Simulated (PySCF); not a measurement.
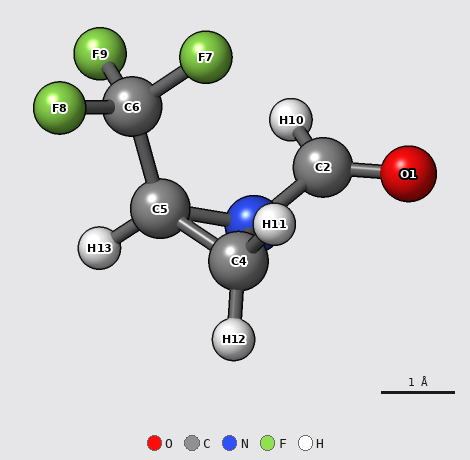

Fig. 1: The structure (ball-and-stick view, seen at a tilt; atoms are numbered from 1 in the order of the input). Bond lengths as drawn: C–C 1.49 to 1.51 Å, C–F 1.34 Å, C–H 1.08 to 1.11 Å, C–N 1.36 to 1.43 Å and C–O 1.20 Å.

## Spin–spin coupling calculation of C₄H₄F₃NO

The run: spin–spin coupling calculation of C₄H₄F₃NO, SMILES O=CN1C[C@H]1C(F)(F)F. Method and program: PBE/MINI indirect spin-spin coupling, non-relativistic, gas phase (PySCF 2.14.0).

The run did not end well. The geometry comes from this level: GFN2-xTB.

The program's output:
```
final grid: 123336 points
cycle   1  E = -513.5331304871  dE =  2.669e+01  |g| = 5.111e+00  |ddm| = 2.564e+01
cycle   2  E = -526.4797427603  dE = -1.295e+01  |g| = 3.052e+00  |ddm| = 2.754e+01
cycle   3  E = -541.2756088946  dE = -1.480e+01  |g| = 4.364e+00  |ddm| = 2.642e+01
cycle   4  E = -560.9115055125  dE = -1.964e+01  |g| = 4.250e+00  |ddm| = 1.147e+01
cycle   5  E = -539.0910401257  dE =  2.182e+01  |g| = 5.330e+00  |ddm| = 1.151e+01
cycle   6  E = -547.2600020140  dE = -8.169e+00  |g| = 6.678e+00  |ddm| = 6.164e+00
cycle   7  E = -545.3486983946  dE =  1.911e+00  |g| = 6.474e+00  |ddm| = 1.807e+00
cycle   8  E = -544.6293228279  dE =  7.194e-01  |g| = 6.300e+00  |ddm| = 8.687e-01
cycle   9  E = -543.5296171414  dE =  1.100e+00  |g| = 5.959e+00  |ddm| = 1.114e+00
cycle  10  E = -546.8207219808  dE = -3.291e+00  |g| = 6.754e+00  |ddm| = 2.618e+00
[... 68 cycles left out ...]
cycle  79  E = -552.9725865833  dE = -1.780e-01  |g| = 4.673e+00  |ddm| = 7.487e-01
cycle  80  E = -553.0206023327  dE = -4.802e-02  |g| = 4.690e+00  |ddm| = 8.596e-01
cycle  81  E = -552.2574873201  dE =  7.631e-01  |g| = 4.678e+00  |ddm| = 5.244e-01
cycle  82  E = -552.1036947578  dE =  1.538e-01  |g| = 4.625e+00  |ddm| = 4.577e-01
cycle  83  E = -518.3202473032  dE =  3.378e+01  |g| = 3.534e+00  |ddm| = 2.736e+01
cycle  84  E = -547.3873192156  dE = -2.907e+01  |g| = 4.347e+00  |ddm| = 2.747e+01
cycle  85  E = -550.9379652460  dE = -3.551e+00  |g| = 4.739e+00  |ddm| = 5.040e+00
cycle  86  E = -552.3427668613  dE = -1.405e+00  |g| = 4.600e+00  |ddm| = 4.288e+00
cycle  87  E = -551.9623559444  dE =  3.804e-01  |g| = 4.596e+00  |ddm| = 6.290e-01
cycle  88  E = -552.1790713868  dE = -2.167e-01  |g| = 4.607e+00  |ddm| = 2.385e-01
SCF not converged, last energy = -552.1790713868
```

The run was set up as follows.

Input:
```
{"job": {"kind": "j", "xc": "PBE", "basis": "MINI", "scf": {"guess": "1e", "max_cycle": 88}}, "charge": 0, "multiplicity": 1}
O     -2.770809    -0.601599     0.211566
C     -1.642248    -0.963113     0.041660
N     -0.701970    -0.254800    -0.639231
C     -0.341441     1.123328    -0.704271
C      0.671255     0.055725    -0.447337
C      1.267032    -0.086185     0.937286
F      0.429157     0.297540     1.904581
F      2.381605     0.647408     1.064757
F      1.611476    -1.355762     1.198791
H     -1.261693    -1.961137     0.326470
H     -0.640183     1.765473     0.116376
H     -0.373101     1.584047    -1.682851
H      1.366532    -0.250438    -1.224116
```

The first line tells a small driver script what to run in PySCF; the rest is the geometry in Å.

Launch command:
```bash
OMP_NUM_THREADS=1 python <driver script> task.json out
```

Outcome:

```tsv
quantity	value
outcome	not converged
total energy	−552.179071 hartree
HOMO	1.99 eV
LUMO	3.54 eV
dipole moment	142.87 D
hardware	1 CPU thread, shared host
wall time	30 s
peak memory	0.35 GiB
```

What went wrong:

Some settings of this run were drawn to be unusual or wrong. The run did not converge. At least one of its steps failed, so the values that rest on that step are not results.

Hardware: one thread of Arm Neoverse V2. The machine was shared with other jobs.
